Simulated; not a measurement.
**A series of single points on Hg3BiP**

System: Hg3BiP (5 atoms in the cell).
Method: DFT PBE, scalar-relativistic, plane waves, PAW, no spin polarisation.

The 5 runs differ only in the geometry, by an even scaling of the cell at fixed fractional positions.

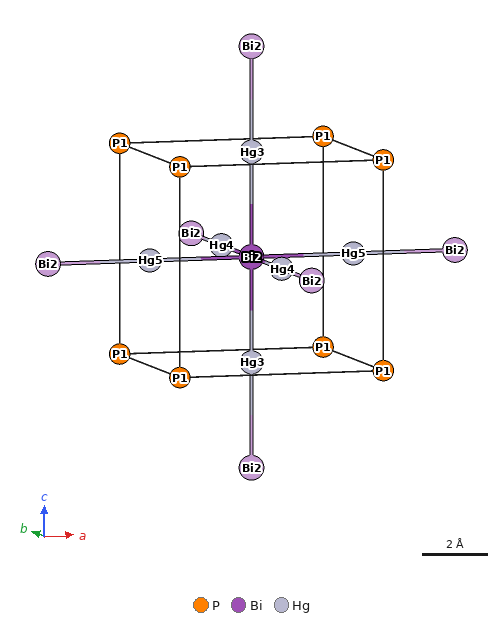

Figure 1. The structure of run 3 (ball-and-stick view of the cell of the calculation, seen at an oblique angle; neighbours outside the cell are drawn fainter; atoms are numbered from 1 in the order of the input).

### Input of run 3
```yaml
crystal:
  lattice:
    - [6.5500146218, 0.0, 0.0]
    - [0.0, 6.5500146218, 0.0]
    - [0.0, 0.0, 6.5500146218]
  atoms:
    - { symbol: P, position: [0.0, 0.0, 0.0] }
    - { symbol: Bi, position: [0.5, 0.5, 0.5] }
    - { symbol: Hg, position: [0.5, 0.5, 0.0] }
    - { symbol: Hg, position: [0.5, 0.0, 0.5] }
    - { symbol: Hg, position: [0.0, 0.5, 0.5] }
basis:
  ecutwfc: 420
kpoints:
  mp_grid: { grid: [4, 4, 4] }
hamiltonian:
  xc: pbe
scf:
  occupations: { method: gaussian, width: 0.05 }
output:
  forces: true
  stress: true
  eigenvalues: true
```

Command:
```bash
dft run input.yaml --threads 1 --pin off --max-ram 1228MiB --backend cpu --events-out ev --progress --plain --runs-dir out
```

Run 4 differs from it as follows:
```diff
-    - [6.5500146218, 0.0, 0.0]
-    - [0.0, 6.5500146218, 0.0]
-    - [0.0, 0.0, 6.5500146218]
+    - [6.5951031539, 0.0, 0.0]
+    - [0.0, 6.5951031539, 0.0]
+    - [0.0, 0.0, 6.5951031539]
```

### Results, with one run withheld

```csv
run,volume per atom (Å³),"free energy per atom, from the lowest run given (meV)",pressure (GPa)
1,53.910,0.00,−2.49
2,55.048,17.64,−2.48
3,56.203,35.49,−2.47
4,57.371,?,?
5,58.551,71.31,−2.42
```

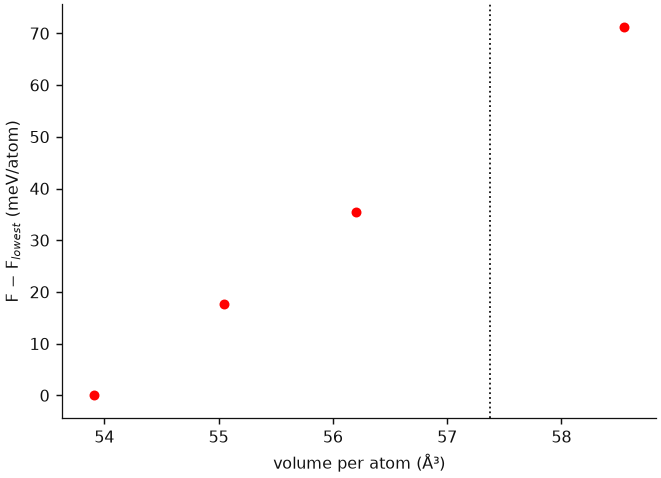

Figure 2. Free energy per atom of the runs given; the dotted line marks run 4.

Estimate the energy of run 4 from the others.

A quadratic polynomial in V^(−2/3) (the Birch–Murnaghan form), fitted to the 4 runs given, misses them by at most 0.02 meV per atom. With x = V^(−2/3) − 0.06841 Å⁻², it reads F = 30.633 − 18881 x + 2.7827e+05 x² (meV per atom). At run 4 it gives 53.37 meV per atom, and the run itself gives 53.40. The slope of the fit gives a pressure −dF/dV of −2.45 GPa there, and the run prints −2.44 GPa. The fit has no minimum inside this range.

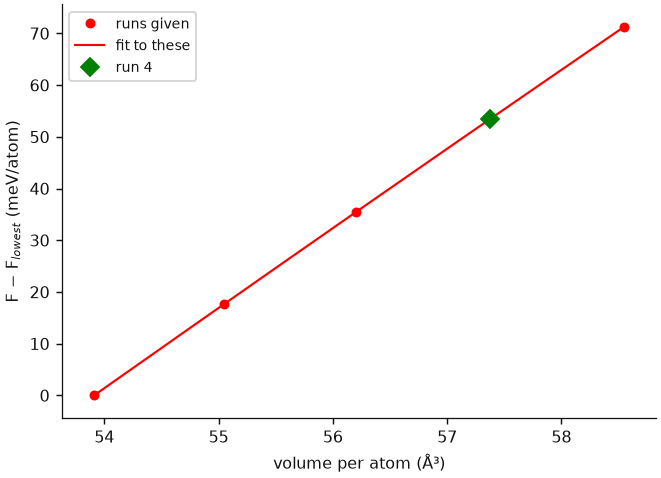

Figure 3. The fit and the withheld run.

### Output, shortened to warnings, some set-up lines, iterations and results (run 4)
```
Basis set: ecut = 420 eV, 5575 PW (Γ), exchange–correlation on 90×90×90 points (8 copies of the dense FFT grid, shifted against one another)
Symmetry: 48 space group operations
k-points: 10 of 64
Initial density: superposition of atomic densities (neutral atoms: chi_scale 0, normalization atom), corrected by the library's trained network
[...]
SCF iter   1: F=—  HF=-54586.988479 eV  |F-HF|=—  |Δ(HF+E_count)|=         —  Δρ=1.14e-2  dr2=2.42e0  ethr=1.77e-3  ⟨swp⟩=8.9  Hψ=1924  notcnv=0  defer=3
SCF iter   2: F=—  HF=-54586.867446 eV  |F-HF|=—  |Δ(HF+E_count)|=   1.21e-1  Δρ=1.08e-2  dr2=2.20e0  ethr=1.77e-3  ⟨swp⟩=2.0  Hψ=615  notcnv=0  defer=16
SCF iter   3: F=—  HF=-54586.870539 eV  |F-HF|=—  |Δ(HF+E_count)|=   3.09e-3  Δρ=3.67e-3  dr2=2.45e-1  ethr=1.77e-3  ⟨swp⟩=2.0  Hψ=500  notcnv=0  defer=16
SCF iter   4: F=—  HF=-54586.871236 eV  |F-HF|=—  |Δ(HF+E_count)|=   6.97e-4  Δρ=3.63e-3  dr2=2.64e-1  ethr=3.06e-4  ⟨swp⟩=1.9  Hψ=575  notcnv=0  defer=14
SCF iter   5: F=—  HF=-54586.866444 eV  |F-HF|=—  |Δ(HF+E_count)|=   4.79e-3  Δρ=4.44e-4  dr2=1.98e-3  ethr=3.06e-4  ⟨swp⟩=1.0  Hψ=475  notcnv=0  defer=14
SCF iter   6: F=—  HF=-54586.866353 eV  |F-HF|=—  |Δ(HF+E_count)|=   9.09e-5  Δρ=3.70e-4  dr2=2.37e-3  ethr=2.47e-6  ⟨swp⟩=2.1  Hψ=653  notcnv=0  defer=14
SCF iter   7: F=—  HF=-54586.866529 eV  |F-HF|=—  |Δ(HF+E_count)|=   1.76e-4  Δρ=4.26e-4  dr2=3.65e-3  ethr=2.47e-6  ⟨swp⟩=1.0  Hψ=466  notcnv=0  defer=14
SCF iter   8: F=—  HF=-54586.866575 eV  |F-HF|=—  |Δ(HF+E_count)|=   4.57e-5  Δρ=3.21e-4  dr2=2.04e-3  ethr=2.47e-6  ⟨swp⟩=1.0  Hψ=466  notcnv=0  defer=14
SCF iter   9: F=—  HF=-54586.866553 eV  |F-HF|=—  |Δ(HF+E_count)|=   2.19e-5  Δρ=1.80e-4  dr2=6.29e-4  ethr=2.47e-6  ⟨swp⟩=1.0  Hψ=466  notcnv=0  defer=14
SCF iter  10: F=—  HF=-54586.866542 eV  |F-HF|=—  |Δ(HF+E_count)|=   1.15e-5  Δρ=1.71e-5  dr2=5.18e-6  ethr=7.86e-7  ⟨swp⟩=1.0  Hψ=466  notcnv=0  defer=14
SCF iter  11: F=—  HF=-54586.866467 eV  |F-HF|=—  |Δ(HF+E_count)|=   7.46e-5  Δρ=6.73e-6  dr2=8.35e-7  ethr=6.48e-9  ⟨swp⟩=2.1  Hψ=576  notcnv=0  defer=14
SCF iter  12: F=-54586.866467 eV  HF=-54586.866467 eV  |F-HF|=2.55e-9  |Δ(HF+E_count)|=   1.58e-8  Δρ=4.95e-7  dr2=3.20e-9  ethr=1.25e-10  ⟨swp⟩=10.5  Hψ=2270  notcnv=0
SCF 1 converged in 12 iterations: F = -54586.866467 eV  dr2 = 3.20e-9
SCF converged after 12 iterations
Free energy (F): -54586.866467 eV
Harris-Foulkes:  -54586.866467 eV  (|F-HF|=2.55e-9)
Internal energy: -54586.829238 eV  (E = F + TS)
E sigma→0 (E₀):  -54586.847852 eV
Entropy (-TS):   -0.037230 eV (-7.446 meV/atom)
Fermi energy:    2.613500 eV
--- Per-component energies (eV) ---
  E_band       = -2077.726586
  E_kinetic    = 2174.013971
  E_local      = -15382.718922  (includes V_loc(G=0)·N_el)
  E_nonlocal   = 812.905490
  E_hartree    = 6461.065786
  E_xc         = -863.287112
  E_vxc        = -976.498107  (∫ρ·V_xc dr)
  E_paw        = -41069.866109  (= ΣΔE_a)
  E_vpaw       = -1627.566258  (= ΣTr[D̂ρ^β])
  E_aug_tail   = 0.002349  (compensation charges beyond the density's cutoff)
  E_ewald      = -6718.944690
  E_smearing   = -0.037230  (= −TS)
  E_closure    = -0.000000  (closes the sum)
  Σ components = -54586.866467   (vs F -54586.866467, Δ=0.00e0)
--- Forces (eV/Å), atoms counted from 1 ---
  atom   1  P     -0.00000000     0.00000000     0.00000000
  atom   2  Bi     0.00000000     0.00000000    -0.00000000
  atom   3  Hg     0.00000000     0.00000000    -0.00000000
  atom   4  Hg     0.00000000    -0.00000000     0.00000000
  atom   5  Hg     0.00000000    -0.00000000    -0.00000000
  max |Σ_I F_I| component: 4.21e-28 eV/Å
--- Stress (GPa, compression-positive) ---
       -2.444412      -0.000000       0.000000
        0.000000      -2.444412       0.000000
        0.000000      -0.000000      -2.444412
  P = ⅓ Tr σ = -2.4444 GPa (-24.444 kbar)
```

Notes: Spin–orbit coupling is left out, which matters for Bi and Hg.

Cost: 5 timed runs behind this (PBE single point; inputs of 5 atoms) needed 7.7 to 11 s of wall time each (median 9.6 s), on one thread of Intel Xeon Platinum 8259CL (Skylake/Cascade Lake). The hosts were shared, so the times are rough. The program was a development build.
